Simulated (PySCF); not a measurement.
# Spin–spin coupling calculation of C4H9OP

- system: C4H9OP
- method: PBE0/IGLO-II indirect spin-spin coupling, non-relativistic, gas phase (PySCF 2.14.0)

The run did not end well. The geometry comes from this level: GFN2-xTB.

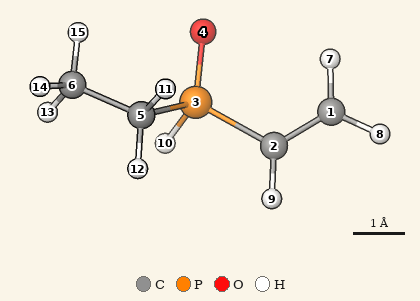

The input geometry (ball-and-stick view, seen at a tilt; atoms are numbered from 1 in the order of the input).

**Input file**
```
{"job": {"kind": "j", "xc": "PBE0", "basis": "IGLO-II", "scf": {"diis": false, "max_cycle": 79}}, "charge": 0, "multiplicity": 1}
C      2.839478    -0.062747     0.194745
C      1.738371    -0.691427    -0.180256
P      0.281201     0.289485    -0.609162
O      0.475002     1.739156    -0.567952
C     -1.089530    -0.324936     0.446604
C     -2.372612     0.381019     0.035359
H      2.848070     1.015899     0.231706
H      3.747796    -0.574692     0.469822
H      1.666369    -1.767521    -0.239895
H     -0.065855    -0.197362    -1.873353
H     -0.825886    -0.077943     1.479414
H     -1.182480    -1.407467     0.358153
H     -2.651326     0.103372    -0.980292
H     -3.192159     0.124675     0.703938
H     -2.220851     1.458477     0.063151
```

The first line tells a small driver script what to run in PySCF; the rest is the geometry in Å.

Run on 1 CPU thread, shared host.

Launched with:
```bash
OMP_NUM_THREADS=1 python <driver script> task.json out
```

**Log**
```
final grid: 116320 points
cycle   1  E = -573.8811606092  dE =  8.031e-01  |g| = 9.648e-01  |ddm| = 2.947e+00
cycle   2  E = -573.2194687998  dE =  6.617e-01  |g| = 2.025e+00  |ddm| = 2.971e+00
cycle   3  E = -572.3572895462  dE =  8.622e-01  |g| = 3.249e+00  |ddm| = 3.567e+00
cycle   4  E = -561.5924523132  dE =  1.076e+01  |g| = 4.680e+00  |ddm| = 1.625e+01
cycle   5  E = -470.1077734998  dE =  9.148e+01  |g| = 2.138e+01  |ddm| = 2.148e+01
cycle   6  E = -517.6605167065  dE = -4.755e+01  |g| = 1.191e+01  |ddm| = 2.044e+01
cycle   7  E = -406.7890826456  dE =  1.109e+02  |g| = 2.320e+01  |ddm| = 3.206e+01
cycle   8  E = -423.7616728415  dE = -1.697e+01  |g| = 1.641e+01  |ddm| = 3.243e+01
cycle   9  E = -345.9373443740  dE =  7.782e+01  |g| = 3.228e+01  |ddm| = 2.277e+01
cycle  10  E = -369.0402507362  dE = -2.310e+01  |g| = 1.595e+01  |ddm| = 3.020e+01
[... 59 cycles left out ...]
cycle  70  E = -187.7069458289  dE =  1.323e+02  |g| = 3.061e+01  |ddm| = 8.835e+01
cycle  71  E = -320.0127862461  dE = -1.323e+02  |g| = 3.367e+01  |ddm| = 8.835e+01
cycle  72  E = -187.7069458289  dE =  1.323e+02  |g| = 3.061e+01  |ddm| = 8.835e+01
cycle  73  E = -320.0127862461  dE = -1.323e+02  |g| = 3.367e+01  |ddm| = 8.835e+01
cycle  74  E = -187.7069458289  dE =  1.323e+02  |g| = 3.061e+01  |ddm| = 8.835e+01
cycle  75  E = -320.0127862461  dE = -1.323e+02  |g| = 3.367e+01  |ddm| = 8.835e+01
cycle  76  E = -187.7069458289  dE =  1.323e+02  |g| = 3.061e+01  |ddm| = 8.835e+01
cycle  77  E = -320.0127862461  dE = -1.323e+02  |g| = 3.367e+01  |ddm| = 8.835e+01
cycle  78  E = -187.7069458289  dE =  1.323e+02  |g| = 3.061e+01  |ddm| = 8.835e+01
cycle  79  E = -320.0127862461  dE = -1.323e+02  |g| = 3.367e+01  |ddm| = 8.835e+01
SCF not converged, last energy = -320.0127862461
```

**What the run reported**

```json
{"quantity": "outcome", "value": "not converged"}
{"quantity": "total energy", "value": "−320.012786 hartree"}
{"quantity": "HOMO", "value": "−147.97 eV"}
{"quantity": "LUMO", "value": "−144.80 eV"}
{"quantity": "dipole moment", "value": "194.44 D"}
{"quantity": "wall time", "value": "76 s"}
{"quantity": "peak memory", "value": "0.72 GiB"}
```

**What went wrong**

Some settings of this run were drawn to be unusual or wrong. The run did not converge. At least one of its steps failed, so the values that rest on that step are not results.

Hardware used: one thread of Intel Xeon Platinum 8259CL. The machine was shared with other jobs.
